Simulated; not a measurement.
# H₂O₂Si···HCl: what the fields show

Input

```
crystal:
  periodic: [false, false, false]
  atoms:
    - { symbol: Si, position_ang: [-0.909177, 0.057723, 0.567202] }
    - { symbol: H, position_ang: [1.515255, 0.167959, 1.647698] }
    - { symbol: Cl, position_ang: [2.415943, -0.105598, 0.702473] }
    - { symbol: O, position_ang: [-1.153421, 1.344705, -0.455833] }
    - { symbol: H, position_ang: [-1.331202, 1.125894, -1.382553] }
    - { symbol: O, position_ang: [-1.137757, -1.196466, -0.526327] }
    - { symbol: H, position_ang: [-1.050141, -2.090618, -0.169959] }
basis:
  gaussian: { orbitals: def2-SVP }
hamiltonian:
  xc: b3lyp
  dispersion: d4
relax:
  f_tol: 0.03
  max_steps: 50
output:
  orbitals: {}
```

Run with:

```sh
dft run input.yaml --threads 1 --pin off --max-ram 2048MiB --backend cpu --events-out ev --progress --plain --runs-dir out
```

The fields are those of the run's last geometry, not of the input's.

All numbers below come from an electronic-structure code, RKS B3LYP-D4/def2-SVP.

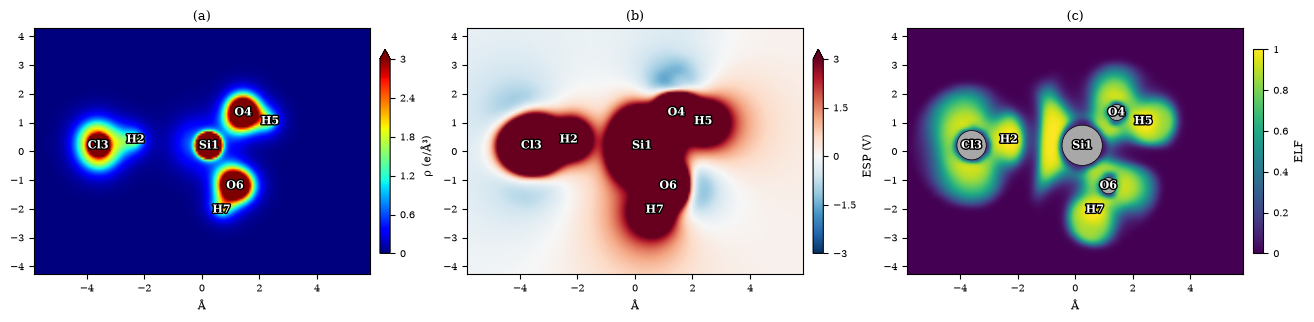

Figure 1. (a) total electron density; (b) molecular electrostatic potential; (c) electron localisation function on the molecular plane. Grey discs cover the atomic cores in the ELF map.

Interpret the plot.

Answer.
- The plane passes through Si, H, Cl and O nuclei.
- Si1···H2 (2.56 Å): the density falls to about 0.12 e/Å³ on the way; the ELF dips to about 0.20 between them.
- Si–O (1.66 Å): ρ at the midpoint is about 1.1 e/Å³; the ELF peaks at about 0.85 between the atoms: a polar covalent bond.
- O–H (0.97 Å): ρ at the midpoint is about 3.6 e/Å³; the ELF climbs to about 1 towards the hydrogen, as it does in any bond to H (a covalent bond by its length).
- Cl–H (1.31 Å): ρ is about 1.8 e/Å³ halfway; the ELF climbs to about 1 towards the hydrogen.
- The ELF also peaks beside O6, Cl3 and O4, away from the bonds: lone-pair regions.
- Outside the dense part of the complex the potential is most negative (−1.6 V) near O4.

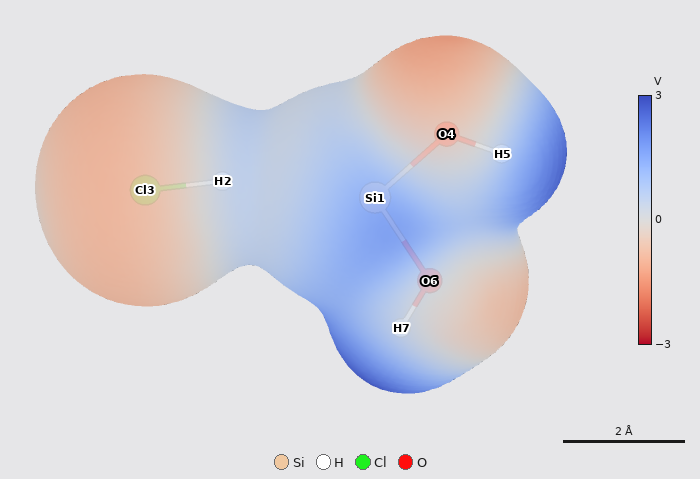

Figure 2. The electrostatic potential painted on the density surface at 0.002 e/bohr³, seen at a tilt; the colour scale runs from red (negative) to blue (positive).

Which sites attract a positive test charge, and which a negative one?

Answer. A positive charge is drawn to the negative regions and a negative charge to the positive ones. The most negative region (about −1.3 V) lies over O4, the most positive (about +2.8 V) over H7. O4 is a likely acceptor of a hydrogen bond.

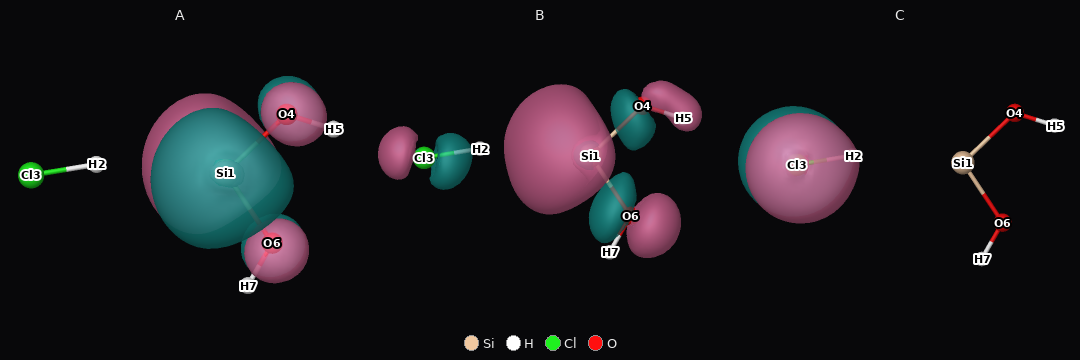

Figure 3. Three frontier orbitals at ±0.1 Å⁻³ᐟ² (teal and pink are the two phases), in no order.

Order the three orbitals by energy and name them.

Answer. C is the HOMO−1 (−8.09 eV). Its weight (Hirshfeld) is mainly on Cl3 (about 95 %); it changes sign across the molecular plane (π type). B is the HOMO (−7.32 eV). Its weight (Hirshfeld) is mainly on Si1 (about 65 %), O6 (about 15 %) and O4 (about 5 %); it is symmetric in the molecular plane (an in-plane orbital: σ, lone-pair or in-plane π type). A is the LUMO (−1.56 eV). By Hirshfeld shares it lies mainly on Si1 (about 75 %), O4 (about 10 %) and O6 (about 10 %); it changes sign across the molecular plane (π type).

What is the HOMO–LUMO gap?

Answer. 5.76 eV between the orbital energies.

The B3LYP-D4/def2-SVP relaxation behind this (7 atoms in its input) took 84 s on one thread of Arm Neoverse V1, with a peak memory of 0.17 GiB. The host was shared, so the time is rough. The program was a development build.
